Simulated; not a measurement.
**Run report: Lu5N, single-point calculation (part 1 of 2)**

- system: Lu5N (slab, 6 atoms in the cell)
- method: DFT PBE, scalar-relativistic, plane waves, PAW, no spin polarisation

It belongs to a series of runs on one base structure; here: N lifted by +3.00 A from its best place.

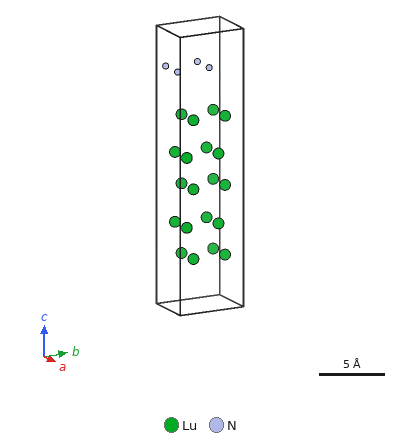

**Figure 1.** The structure (ball-and-stick view of the 2 × 2 repeat of the cell, with the vacuum cut short, seen slightly off an axis).

Input file
```yaml
crystal:
  lattice:
    - [3.506686488, 0.0, 0.0]
    - [-1.753343244, 3.0368795817, 0.0]
    - [0.0, 0.0, 29.923246382]
  atoms:
    - { symbol: Lu, position: [0.3333333333, 0.6666666666, 0.284060088] }
    - { symbol: Lu, position: [0.6666666667, 0.3333333334, 0.3753206271] }
    - { symbol: Lu, position: [0.3333333333, 0.6666666666, 0.4672684776] }
    - { symbol: Lu, position: [0.6666666667, 0.3333333334, 0.5590722394] }
    - { symbol: Lu, position: [0.3333333333, 0.6666666666, 0.6489515798] }
    - { symbol: "N", position: [0.3333333333, 1.1666666666, 0.7815445535] }
basis:
  ecutwfc: 420
kpoints:
  mp_grid: { grid: [9, 9, 1] }
hamiltonian:
  xc: pbe
scf:
  occupations: { method: gaussian, width: 0.1 }
output:
  forces: true
  eigenvalues: true
  write_density: true
  write_potential: true
  elf: true
  volumetric_format: npy
efield:
  axis: 3
  dipole_correction: true
  ramp_width: 0.04
```

Command:
```bash
dft run input.yaml --threads 4 --pin off --max-ram 10240MiB --backend cpu --events-out ev --progress --plain --runs-dir out
```

The program's output
```
Engine: dft, aarch64-unknown-linux-gnu
Pseudopotentials: kind: paw
Pseudopotential: Lu, paw, valence charge 25, recommended cutoff 420 eV (normal), Lu.paw
Pseudopotential: N, paw, valence charge 5, recommended cutoff 420 eV (normal), N.paw
Functional definition: PBE
  parameter kappa = 0.804
  parameter beta = 0.06672455060314922
  exchange = pbe_x(kappa = kappa, mu = beta*pi^2/3)
  correlation = pbe_c(beta = beta)
Crystal: 6 atoms, lattice volume = 318.664 Å³
Basis set: ecut = 420 eV, 6191 PW (Γ), exchange–correlation on 48×48×432 points (8 copies of the dense FFT grid, shifted against one another)
Bands: 78, of which v1, the nominal top of the filled ones, is band 65 counted from 1 (64 counted from 0)
Symmetry: 2 space group operations
Space group: Cm (ITA 8), of the structure as read, at distance tolerance 6.8e-5 Å
k-points: 25 of 81 (time reversal used)
Non-local potential: Lu, projectors of the file, l = 0: 3, l = 1: 2, l = 2: 2, l = 3: 3
Non-local potential: N, projectors of the file, l = 0: 2, l = 1: 2, l = 2: 1
PAW form: soft (Blöchl's): semilocal exchange-correlation on the pseudo side does not see the compensation charge
PAW one-centre angular grid: Lu, 590 points (default); XC on 64 Gauss nodes
PAW one-centre angular grid: N, 110 points (default); XC on 64 Gauss nodes
Initial density: superposition of atomic densities (neutral atoms: chi_scale 0, normalization atom), corrected by the library's trained network
Initial wavefunctions: pseudopotential atomic-orbital guess
Functional: x = pbe(κ = 0.804, μ = 0.2195149727645171), c = pbe(β = 0.06672455060314922)
SCF iter   1: F=—  HF=-74038.614888 eV  |F-HF|=—  |Δ(HF+E_count)|=         —  Δρ=6.27e-2  dr2=2.06e2  ethr=1.77e-3  p=-0.213 e·Å  D=-1.21e-1 V/Å  ΔV_dip=3.61 eV  dr2_dipole=1.58e2  V_vac-E_F(+/−)=7.30/3.69 eV  ⟨swp⟩=7.6  Hψ=7797  notcnv=0
efield: sawtooth ramp at fractional position 0.0128 (placed from the atoms, in the widest stretch of the axis that holds none; the zero of the levels goes with the place), width 0.0400; the density the first Hamiltonian is built on has a dipole p = -0.213 e·Å; the dipole correction subtracts the counter field D = -1.21e-1 V/Å, which shifts the + side's vacuum level by +3.61 eV against the − side's; the planar-averaged density in the ramp window peaks in size at 6.0e-5 e/Å³
preconditioner: auto → LDOS  [metal: Δε(μ)=0.009 eV  Ē_g=11.546 eV  σ=0.100 eV  W_gap=0.05  n_scr=88 (ndim 8)  ℏωp=22.8 eV  f_vac=0.445  D(μ)=10.24/eV (n_scr^D=88)  β→1.0]
SCF iter   2: F=—  HF=-74038.630950 eV  |F-HF|=—  |Δ(HF+E_count)|=   1.61e-2  Δρ=6.09e-2  dr2=1.41e2  ethr=1.77e-3  p=-0.307 e·Å  D=-1.74e-1 V/Å  ΔV_dip=5.21 eV  dr2_dipole=1.13e2  V_vac-E_F(+/−)=8.26/3.05 eV  ⟨swp⟩=4.0  Hψ=3895  notcnv=0  defer=87
SCF iter   3: F=—  HF=-74038.097047 eV  |F-HF|=—  |Δ(HF+E_count)|=   5.34e-1  Δρ=4.49e-2  dr2=7.53e1  ethr=1.77e-3  p=-0.283 e·Å  D=-1.61e-1 V/Å  ΔV_dip=4.81 eV  dr2_dipole=5.74e1  V_vac-E_F(+/−)=8.01/3.20 eV  ⟨swp⟩=2.5  Hψ=2355  notcnv=0  defer=78
SCF iter   4: F=—  HF=-74037.869634 eV  |F-HF|=—  |Δ(HF+E_count)|=   2.27e-1  Δρ=2.59e-2  dr2=1.61e1  ethr=1.77e-3  p=-0.234 e·Å  D=-1.33e-1 V/Å  ΔV_dip=3.98 eV  dr2_dipole=1.13e1  V_vac-E_F(+/−)=7.49/3.52 eV  ⟨swp⟩=3.4  Hψ=3476  notcnv=0  defer=75
SCF iter   5: F=—  HF=-74037.769698 eV  |F-HF|=—  |Δ(HF+E_count)|=   9.99e-2  Δρ=1.02e-2  dr2=1.91e0  ethr=1.77e-3  p=-0.243 e·Å  D=-1.38e-1 V/Å  ΔV_dip=4.13 eV  dr2_dipole=1.52e0  V_vac-E_F(+/−)=7.61/3.48 eV  ⟨swp⟩=1.2  Hψ=2327  notcnv=0  defer=52
SCF iter   6: F=—  HF=-74037.768457 eV  |F-HF|=—  |Δ(HF+E_count)|=   1.24e-3  Δρ=3.10e-3  dr2=3.03e-1  ethr=1.47e-3  p=-0.249 e·Å  D=-1.42e-1 V/Å  ΔV_dip=4.24 eV  dr2_dipole=1.36e-1  V_vac-E_F(+/−)=7.67/3.43 eV  ⟨swp⟩=1.0  Hψ=1870  notcnv=0  defer=71
SCF iter   7: F=—  HF=-74037.761813 eV  |F-HF|=—  |Δ(HF+E_count)|=   6.64e-3  Δρ=7.11e-3  dr2=1.21e0  ethr=2.33e-4  p=-0.252 e·Å  D=-1.43e-1 V/Å  ΔV_dip=4.29 eV  dr2_dipole=8.21e-1  V_vac-E_F(+/−)=7.69/3.40 eV  ⟨swp⟩=2.0  Hψ=3196  notcnv=0  defer=85  recentre
SCF iter   8: F=—  HF=-74037.756645 eV  |F-HF|=—  |Δ(HF+E_count)|=   5.17e-3  Δρ=1.25e-3  dr2=5.55e-2  ethr=2.33e-4  p=-0.250 e·Å  D=-1.42e-1 V/Å  ΔV_dip=4.24 eV  dr2_dipole=5.48e-2  V_vac-E_F(+/−)=7.66/3.42 eV  ⟨swp⟩=1.0  Hψ=2235  notcnv=0  defer=85
SCF iter   9: F=—  HF=-74037.756580 eV  |F-HF|=—  |Δ(HF+E_count)|=   6.51e-5  Δρ=8.20e-4  dr2=1.41e-2  ethr=4.27e-5  p=-0.252 e·Å  D=-1.43e-1 V/Å  ΔV_dip=4.28 eV  dr2_dipole=6.60e-3  V_vac-E_F(+/−)=7.68/3.40 eV  ⟨swp⟩=1.0  Hψ=1849  notcnv=0  defer=85
SCF iter  10: F=—  HF=-74037.756555 eV  |F-HF|=—  |Δ(HF+E_count)|=   2.49e-5  Δρ=3.84e-4  dr2=4.67e-3  ethr=1.08e-5  p=-0.253 e·Å  D=-1.43e-1 V/Å  ΔV_dip=4.29 eV  dr2_dipole=2.14e-3  V_vac-E_F(+/−)=7.68/3.39 eV  ⟨swp⟩=1.0  Hψ=1849  notcnv=0  defer=85
SCF iter  11: F=—  HF=-74037.756541 eV  |F-HF|=—  |Δ(HF+E_count)|=   1.34e-5  Δρ=1.31e-4  dr2=7.42e-4  ethr=3.59e-6  p=-0.253 e·Å  D=-1.44e-1 V/Å  ΔV_dip=4.31 eV  dr2_dipole=2.73e-4  V_vac-E_F(+/−)=7.68/3.38 eV  ⟨swp⟩=1.0  Hψ=1849  notcnv=0  defer=85
SCF iter  12: F=—  HF=-74037.756529 eV  |F-HF|=—  |Δ(HF+E_count)|=   1.25e-5  Δρ=7.09e-5  dr2=1.16e-4  ethr=5.71e-7  p=-0.254 e·Å  D=-1.44e-1 V/Å  ΔV_dip=4.31 eV  dr2_dipole=9.62e-5  V_vac-E_F(+/−)=7.69/3.37 eV  ⟨swp⟩=2.2  Hψ=2629  notcnv=0  defer=85
SCF iter  13: F=—  HF=-74037.756531 eV  |F-HF|=—  |Δ(HF+E_count)|=   1.55e-6  Δρ=3.37e-5  dr2=1.09e-5  ethr=8.90e-8  p=-0.254 e·Å  D=-1.44e-1 V/Å  ΔV_dip=4.31 eV  dr2_dipole=2.73e-7  V_vac-E_F(+/−)=7.69/3.37 eV  ⟨swp⟩=2.0  Hψ=2915  notcnv=0  defer=85
SCF iter  14: F=—  HF=-74037.756871 eV  |F-HF|=—  |Δ(HF+E_count)|=   3.41e-4  Δρ=1.83e-5  dr2=1.69e-6  ethr=8.39e-9  p=-0.254 e·Å  D=-1.44e-1 V/Å  ΔV_dip=4.32 eV  dr2_dipole=2.14e-9  V_vac-E_F(+/−)=7.69/3.37 eV  ⟨swp⟩=2.0  Hψ=3362  notcnv=0  defer=85
SCF iter  15: F=—  HF=-74037.756871 eV  |F-HF|=—  |Δ(HF+E_count)|=   3.08e-7  Δρ=9.88e-6  dr2=1.20e-6  ethr=1.30e-9  p=-0.254 e·Å  D=-1.44e-1 V/Å  ΔV_dip=4.32 eV  dr2_dipole=2.07e-7  V_vac-E_F(+/−)=7.69/3.37 eV  ⟨swp⟩=2.6  Hψ=3313  notcnv=0  defer=85
SCF iter  16: F=—  HF=-74037.756871 eV  |F-HF|=—  |Δ(HF+E_count)|=   4.89e-7  Δρ=4.30e-6  dr2=2.45e-7  ethr=9.22e-10  p=-0.254 e·Å  D=-1.44e-1 V/Å  ΔV_dip=4.32 eV  dr2_dipole=4.28e-8  V_vac-E_F(+/−)=7.69/3.37 eV  ⟨swp⟩=3.0  Hψ=3272  notcnv=0  defer=85
SCF iter  17: F=—  HF=-74037.756871 eV  |F-HF|=—  |Δ(HF+E_count)|=   1.52e-7  Δρ=4.36e-6  dr2=3.60e-7  ethr=7.69e-11  p=-0.254 e·Å  D=-1.44e-1 V/Å  ΔV_dip=4.32 eV  dr2_dipole=8.50e-8  V_vac-E_F(+/−)=7.69/3.37 eV  ⟨swp⟩=21.1  Hψ=21068  notcnv=0
SCF iter  18: F=-74037.756871 eV  HF=-74037.756871 eV  |F-HF|=5.20e-9  |Δ(HF+E_count)|=   2.27e-8  Δρ=1.46e-6  dr2=2.27e-8  ethr=7.69e-11  p=-0.254 e·Å  D=-1.44e-1 V/Å  ΔV_dip=4.32 eV  dr2_dipole=4.57e-10  V_vac-E_F(+/−)=7.69/3.37 eV  ⟨swp⟩=9.5  Hψ=17397  notcnv=0
SCF 1 converged in 18 iterations: F = -74037.756871 eV  dr2 = 2.27e-8
  greatest PAW one-centre occupation: 0.998 electrons in one spin orbital (limit 2), on the Lu atom at site 2 (counted from 0), in its partial waves of l = 0
```

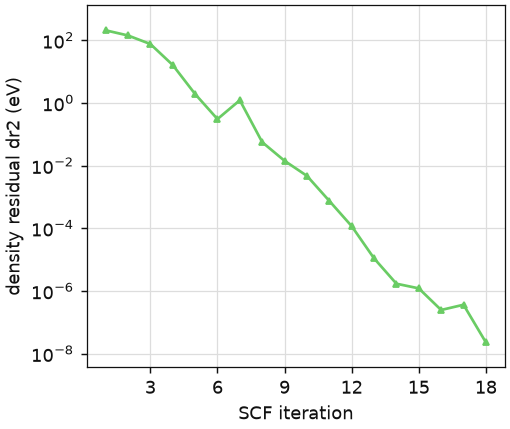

**Figure 2.** Convergence of the self-consistent field: density residual dr2 against the SCF iteration. The residual comes down, with one marked jump up, by a factor of about 4, at step 7.

```
WARN: The output density's exchange-correlation potential varies sharply where the density is thin. Do not read a vacuum level from v_tot or v_xc, or from such a field of the output density. On a cell that repeats whose density bears no net charge and no dipole along the vacuum's axis use v_es (v_loc + v_h of the components); under efield.dipole_correction with no amplitude use v_es + v_field, which holds any external_charges[].barrier, or the levels of the report's work_function block, which leave it out; under a non-zero efield.amplitude the vacuum is tilted and has no level; on a cell that repeats and bears such a dipole with no correction it is tilted too, and efield.dipole_correction with no amplitude gives each side of its ramp a level where efield: is served; in a cell that repeats whose density bears a net charge (total_charge, or a fill off its count) it is curved and has none; of a slab under crystal.periodic whose density bears no net charge use v_es, which has a level on each side, short of where the two are joined; of another it falls or rises all the way out and has none; of a slab beside external_charges read slab_vacuum_level instead, which it has where they leave it neutral. The grid or the basis barely resolves most such structure, and the values can differ between equally converged runs; as a rule a tighter scf.convergence.dr2_threshold does not remove it. Where the density itself ripples (under the LDA too) a higher basis.ecutwfc lessens it. The files hold the spikes' plane waves up to the density's cutoff. Files: v_tot_of_output_density and the like, and their columns of v_z.tsv (output.write_potential); v_xc_of_output_density and the like, and their columns of v_comp_z.tsv (output.write_potential_components). Measured: with its Gaussian average of σ = 0.25 Å subtracted twice, the exchange-correlation potential is over 0.1 eV at 5 of the grid points where the equally averaged density (valence and model cores) is under 1e-3 e/Å³, and 0.120 eV at the most among them, at an averaged density of 1.3e-6 e/Å³. The input density's (outcome.potential() and, of a run that writes arrays, v_tot and v_xc) is over 0.1 eV, so measured, at 10 points of its own thin density, 0.121 eV at the most. See output.write_potential in the manual, Limitations
SCF converged after 18 iterations
Free energy (F): -74037.756871 eV
Harris-Foulkes:  -74037.756871 eV  (|F-HF|=5.20e-9)
Internal energy: -74037.663148 eV  (E = F + TS)
E sigma→0 (E₀):  -74037.710010 eV
Entropy (-TS):   -0.093723 eV (-15.621 meV/atom)
Fermi energy:    3.615362 eV
Dipole field:    D = -0.144332 V/Å  (p = -0.254175 e·Å, saw-weighted, corrected)
Work function:   Φ+ = 7.6859 eV   Φ− = 3.3670 eV
Levels:          The Fermi level and band energies are counted from a zero that moves with the ramp; work functions are not
--- Per-component energies (eV) ---
  E_band       = -1307.002295
  E_kinetic    = 2198.021616
  E_local      = -225391.989120  (includes V_loc(G=0)·N_el)
  E_nonlocal   = 2932.708359
  E_hartree    = 109295.848048
  E_xc         = -1139.483687
  E_vxc        = -1352.109279  (∫ρ·V_xc dr)
  E_paw        = -36996.874631  (= ΣΔE_a)
  E_vpaw       = 1744.810780  (= ΣTr[D̂ρ^β])
  E_aug_tail   = 0.000247  (compensation charges beyond the density's cutoff)
  E_efield     = 0.018343  (sawtooth field / dipole correction)
  E_vefield    = -30.151192  (∫n·V_field dr)
  E_ewald      = 75064.087677
  E_smearing   = -0.093723  (= −TS)
  E_closure    = 0.000000  (closes the sum)
  Σ components = -74037.756871   (vs F -74037.756871, Δ=0.00e0)
```

The PBE single point behind this (6 atoms in its input) took 35 s of wall time on 4 threads of Arm Neoverse V2, with a peak memory of 1 GiB. The host was shared, so the time is rough. The program was a development build.
